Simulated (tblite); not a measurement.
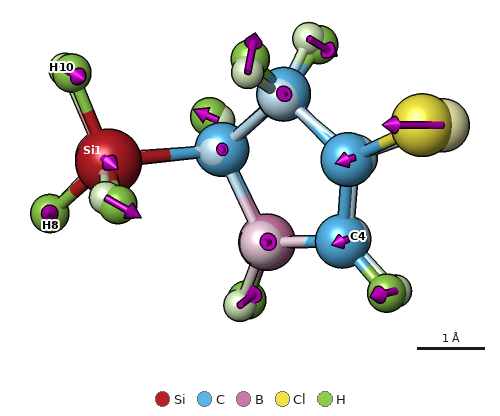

This is a relaxation of C4H8BClSi. The starting structure is drawn faded, the final one solid; purple arrows show the displacements, magnified 3 times. The two geometries are superimposed by the best rigid fit.

A ball-and-stick model, seen at a tilt.

All numbers below come from GFN2-xTB geometry optimisation, gas phase (tblite 0.8.0). 

What did the optimiser do to the structure, and how much energy did it gain?

Over 70 geometry steps the energy falls by 2.79 kcal/mol. The atom that moves furthest after the best rigid fit is the Cl atom (0.37 Å). By element the largest moves are Cl 0.37 Å, H 0.30 Å, B 0.15 Å, Si 0.14 Å, C 0.12 Å. Some distances before and after: C–Cl 1.752 → 1.722 Å, C–Si 1.890 → 1.917 Å, C–H 1.115 → 1.093 Å, B–H 1.180 → 1.166 Å. Among the angles between lasting bonds that change: Cl–C–C 123.4° → 118.6°, B–C–H 110.5° → 115.0°, Si–C–H 109.5° → 105.9°.

The GFN2-xTB geometry optimisation behind this (15 atoms in its input) took 0.53 s of wall time on one thread of Arm Neoverse V1, with a peak memory of 0.18 GiB. The host was shared, so the time is rough.
